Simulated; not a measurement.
Consider SnMo3O8.

```
CELL_PARAMETERS angstrom
-0.00004 -0.00005 -5.87938
-4.75924 4.75935 0.00001
4.87571 4.87583 0.00006
ATOMIC_POSITIONS crystal
O 0.50000 0.99998 0.80874
O 0.00000 0.49998 0.30874
O 0.50000 0.49998 0.27920
O 0.00000 0.99998 0.77920
O 0.50000 0.00001 0.19128
O 0.00000 0.50001 0.69128
O 0.00000 0.00002 0.22081
O 0.50000 0.50002 0.72081
O 0.75501 0.20729 0.50003
O 0.25501 0.70729 0.00003
O 0.74498 0.70729 0.00003
O 0.24498 0.20729 0.50003
O 0.25502 0.29271 0.99999
O 0.75502 0.79271 0.49999
O 0.74498 0.29271 0.99999
O 0.24498 0.79271 0.49999
Mo 0.50000 0.50000 0.00001
Mo 0.00000 0.00000 0.50001
Mo 0.22197 0.00000 0.00001
Mo 0.72197 0.50000 0.50001
Mo 0.77803 0.00000 0.00000
Mo 0.27803 0.50000 0.50000
Sn 0.50000 0.00000 0.50000
Sn 0.00000 0.50000 0.00000
```

Space group Immm (the run itself found P1); a generated structure, not necessarily the stable one; computed without spin polarisation.

All numbers below come from DFT r2SCAN, scalar-relativistic, plane waves, PAW.

> What can the converged valence pseudo-density and electron localisation function tell about the bonding?

Mo–O (1.93 Å): ρ at the midpoint is about 0.97 e/Å³; the ELF peaks at about 0.85 in the valence shell of O, 0.6 Å from its nucleus, and drops to about 0.20 between the two atoms: no localised pair shows between them.
Mo–Mo (2.61 Å): the density is about 0.52 e/Å³ at the midpoint; the ELF is about 0.40 at the midpoint.
Mo–O (2.01 Å): ρ at the midpoint is about 0.79 e/Å³; the ELF peaks at about 0.80 in the valence shell of O, 0.6 Å from its nucleus, and drops to about 0.15 between the two atoms (no shared electron pair shows on this line).
Mo–O (2.10 Å): ρ is about 0.64 e/Å³ halfway; the ELF peaks at about 0.85 in the valence shell of O, 0.6 Å from its nucleus, and is about 0.15 at the midpoint (no localised pair shows between them).

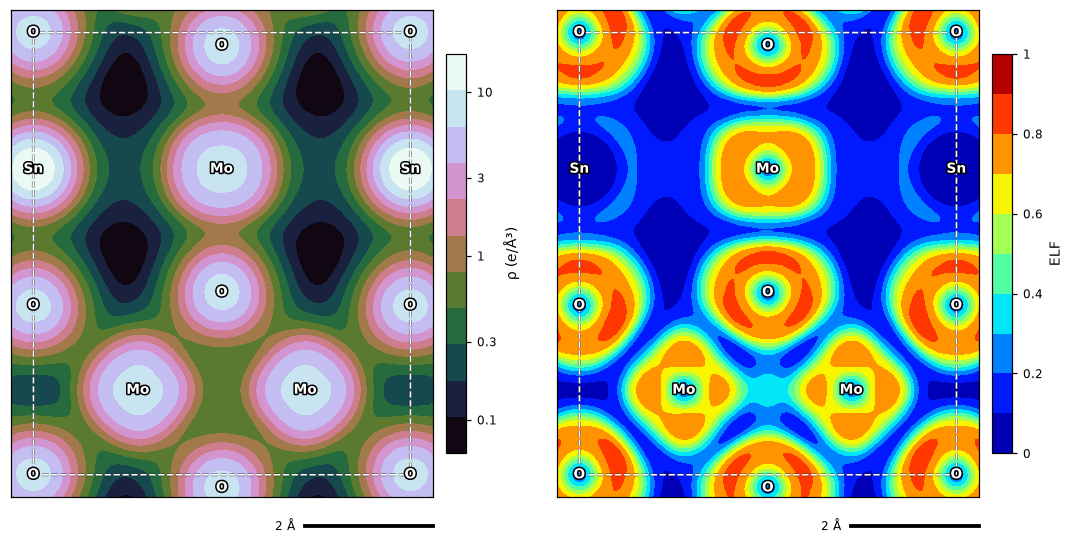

Computed valence pseudo-density and electron localisation function on the (010) plane of the conventional cell, in this order. 

Core electrons are frozen (PAW), and the valence fields are smoothed inside the atomic spheres.

Cost: the r2SCAN single point behind this (12 atoms in its input) took 1.7 min of wall time on 4 threads of Intel Xeon Platinum 8175M (Skylake/Cascade Lake), with a peak memory of 1.8 GiB. Command: `dft run input.yaml --threads 4 --pin off --max-ram 9216MiB --backend cpu --events-out ev --progress --plain --runs-dir out`. The host was shared with other jobs. The program was a development build.
